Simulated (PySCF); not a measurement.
**C4H6 (1-butyne): levels of theory compared**

We compute a comparison of 6 runs (B2PLYP/cc-pVDZ, B3LYP/cc-pVDZ, BLYP/cc-pVDZ, M06-L/cc-pVDZ, wB97M-V/cc-pVDZ, wB97X/cc-pVDZ) of C4H6 (1-butyne). Input form: a Python script.

The results are computed with PySCF 2.14.0.

2 further runs of the same task are left out: 2 set aside as unsound or not needed.

### Step 1. The structure to begin with

The species is C4H6 (10 atoms), meant as a singlet with charge 0. SMILES: `C#CCC`. Geometry: relaxed at PBE0-D4/def2-TZVP.

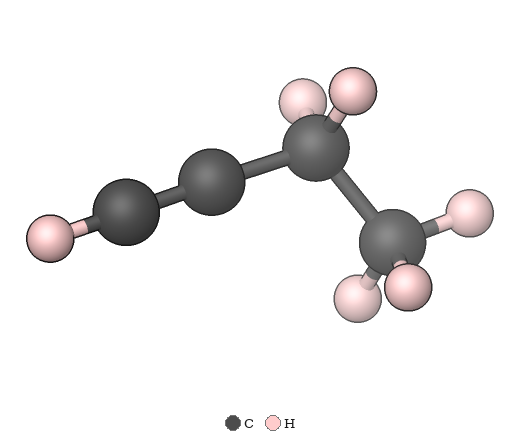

Viewed from a chosen angle; carbon dark grey, hydrogen pink.

### Step 2. The energy at B2PLYP/cc-pVDZ (run 1)

The input, calc.py:

```python
from pyscf import gto, dft, mp

mol = gto.M(
    atom='''
C     -0.710750     1.680210    -1.381330
C     -0.058400     0.889370    -0.756470
C      0.705410    -0.079680     0.011620
C     -0.176980    -0.989860     0.861700
H     -1.283760     2.383410    -1.937480
H      1.308110    -0.680710    -0.677310
H      1.415170     0.455960     0.650710
H      0.435830    -1.700320     1.420050
H     -0.763300    -0.406590     1.573470
H     -0.871330    -1.551790     0.235040
''',
    max_memory=1860,
    verbose=4,
    spin=0,
    basis='cc-pvdz',
)

calc0 = dft.RKS(mol, xc='0.53*HF + 0.47*B88, 0.73*LYP')
calc0.grids.level = 5
calc0.conv_tol = 1e-10
calc0.kernel()
if not calc0.converged:
    calc0 = calc0.newton().run(calc0.mo_coeff, calc0.mo_occ)

pt = mp.MP2(calc0, frozen=4).run()
e_tot = calc0.e_tot + 0.27 * pt.e_corr
print('PT2 part  %.8f' % (0.27 * pt.e_corr))
print('Final energy', e_tot)
```

Launch:

```bash
$ OMP_NUM_THREADS=1 python calc.py
```

The log of the run:

```text
PySCF version 2.14.0

[... 80 lines left out ...]
converged SCF energy = -155.610017969711
[... 1 line left out ...]
******** <class 'pyscf.mp.mp2.RMP2'> ********
nocc = 11, nmo = 82
frozen orbitals 4
E(RMP2) = -156.275336468781  E_corr = -0.66531849906932
E(SCS-RMP2) = -156.27008844369  E_corr = -0.660070473978386
E_corr(same-spin) = -0.159590451813228
E_corr(oppo-spin) = -0.505728047256092
PT2 part  -0.17963599
Final energy -155.78965396446006
```

Run time: 20 s. Hardware: 1 thread of Arm Neoverse V1, shared host; peak memory 0.42 GiB.

### Step 3. The energy at B3LYP/cc-pVDZ (run 2)

The input, start.xyz:

```xyz
10

C     -0.710750     1.680210    -1.381330
C     -0.058400     0.889370    -0.756470
C      0.705410    -0.079680     0.011620
C     -0.176980    -0.989860     0.861700
H     -1.283760     2.383410    -1.937480
H      1.308110    -0.680710    -0.677310
H      1.415170     0.455960     0.650710
H      0.435830    -1.700320     1.420050
H     -0.763300    -0.406590     1.573470
H     -0.871330    -1.551790     0.235040
```

The input, job.py:

```python
from pyscf import gto, dft

mol = gto.Mole()
mol.atom = 'start.xyz'
mol.max_memory = 1860
mol.basis = 'cc-pvdz'
mol.spin = 0
mol.charge = 0
mol.verbose = 3
mol.build()

myscf = dft.RKS(mol)
myscf.xc = 'b3lyp'
myscf.conv_tol = 1e-10
myscf.grids.level = 5
myscf.kernel()
if not myscf.converged:
    myscf = myscf.newton().run(myscf.mo_coeff, myscf.mo_occ)

e_tot = myscf.e_tot
print('E = %.10f Eh' % e_tot)
```

Launch:

```bash
$ OMP_NUM_THREADS=1 python job.py
```

The log of the run:

```text
converged SCF energy = -155.973039259653
E = -155.9730392597 Eh
```

It took 29 s on 1 thread of Arm Neoverse V1, shared host; peak memory 0.42 GiB.

Run 3 isn't shown in full; the table further down has it.

### Step 4. The energy at M06-L/cc-pVDZ (run 4)

The input, input.py:

```python
# C#CCC
from pyscf import gto, dft

mol = gto.M(
    atom='''
C     -1.343123     3.175137    -2.610335
C     -0.110360     1.680666    -1.429521
C      1.333032    -0.150573     0.021959
C     -0.334444    -1.870564     1.628377
H     -2.425955     4.503992    -3.661307
H      2.471970    -1.286355    -1.279930
H      2.674284     0.861640     1.229664
H      0.823599    -3.213139     2.683506
H     -1.442428    -0.768344     2.973427
H     -1.646575    -2.932458     0.444161
''',
    verbose=4,
    basis='cc-pvdz',
    max_memory=1860,
    unit='bohr',
)

ks = dft.RKS(mol)
ks.xc = 'm06-l'
ks.conv_tol = 1e-10
ks.grids.level = 5
ks.kernel()
if not ks.converged:
    ks = ks.newton().run(ks.mo_coeff, ks.mo_occ)

e_final = ks.e_tot
print('Final energy', e_final)
```

Launch:

```bash
$ OMP_NUM_THREADS=1 python input.py
```

The log of the run:

```text
PySCF version 2.14.0

[... 80 lines left out ...]
converged SCF energy = -155.950063017888
Final energy -155.95006301788777
```

Wall time 75 s (1 thread of Arm Neoverse V1, shared host); peak memory 0.47 GiB.

Run 5 isn't shown in full; the table further down has it.

### Step 5. A single-point energy at wB97X/cc-pVDZ (run 6)

The input, calc.py:

```python
# C#CCC
from pyscf import gto, dft

molecule = gto.M(
    atom='''
C     -1.343123     3.175137    -2.610335
C     -0.110360     1.680666    -1.429521
C      1.333032    -0.150573     0.021959
C     -0.334444    -1.870564     1.628377
H     -2.425955     4.503992    -3.661307
H      2.471970    -1.286355    -1.279930
H      2.674284     0.861640     1.229664
H      0.823599    -3.213139     2.683506
H     -1.442428    -0.768344     2.973427
H     -1.646575    -2.932458     0.444161
''',
    verbose=4,
    unit='bohr',
    basis='cc-pvdz',
    max_memory=1860,
)

mf = dft.RKS(molecule, xc='wb97x')
mf.grids.level = 5
mf.conv_tol = 1e-10
mf.kernel()
if not mf.converged:
    mf = mf.newton().run(mf.mo_coeff, mf.mo_occ)

etot = mf.e_tot
print('E(%s) = %.9f' % ('WB97X', etot))
```

Launch:

```bash
$ OMP_NUM_THREADS=1 python calc.py
```

The log of the run:

```text
PySCF version 2.14.0

[... 79 lines left out ...]
converged SCF energy = -155.926560105807
E(WB97X) = -155.926560106
```

Wall time 41 s (1 thread of Arm Neoverse V1, shared host); peak memory 0.42 GiB.

### Step 6. All runs side by side

| run | level | frozen core orbitals | nlc grid | energy (Eh) | dipole moment (D) | HOMO energy (eV) | LUMO energy (eV) | wall time |
| --- | --- | --- | --- | --- | --- | --- | --- | --- |
| 1 | B2PLYP/cc-pVDZ | 4 | – | -155.789654 | 0.73 | -8.52 | 2.70 | 20 s |
| 2 | B3LYP/cc-pVDZ | – | – | -155.973039 | 0.75 | -7.22 | 1.18 | 29 s |
| 3 | BLYP/cc-pVDZ | – | – | -155.880530 | 0.76 | -6.03 | 0.56 | 31 s |
| 4 | M06-L/cc-pVDZ | – | – | -155.950063 | 0.85 | -6.49 | 0.82 | 75 s |
| 5 | wB97M-V/cc-pVDZ | – | 1 | -155.883806 | 0.74 | -9.77 | 3.38 | 2.4 min |
| 6 | wB97X/cc-pVDZ | – | – | -155.926560 | 0.75 | -9.94 | 3.66 | 41 s |

### Step 7. Outcome

| quantity | value |
| --- | --- |
| run 6: total energy | -155.92656 Eh |
| run 6: dipole moment | 0.75 D |
| run 6: HOMO energy | -9.94 eV |
| run 6: LUMO energy | 3.66 eV |
| run 6: HOMO–LUMO gap | 13.60 eV |

In words: The dipole moment (its size) runs from 0.73 D (B2PLYP/cc-pVDZ) to 0.85 D (M06-L/cc-pVDZ). A double hybrid's value is that of its SCF part. The HOMO–LUMO gap runs from 6.60 eV (BLYP/cc-pVDZ) to 13.60 eV (wB97X/cc-pVDZ). Totals of different functionals can't be ranked against each other. All runs together took 5.7 min, the longest 2.4 min.
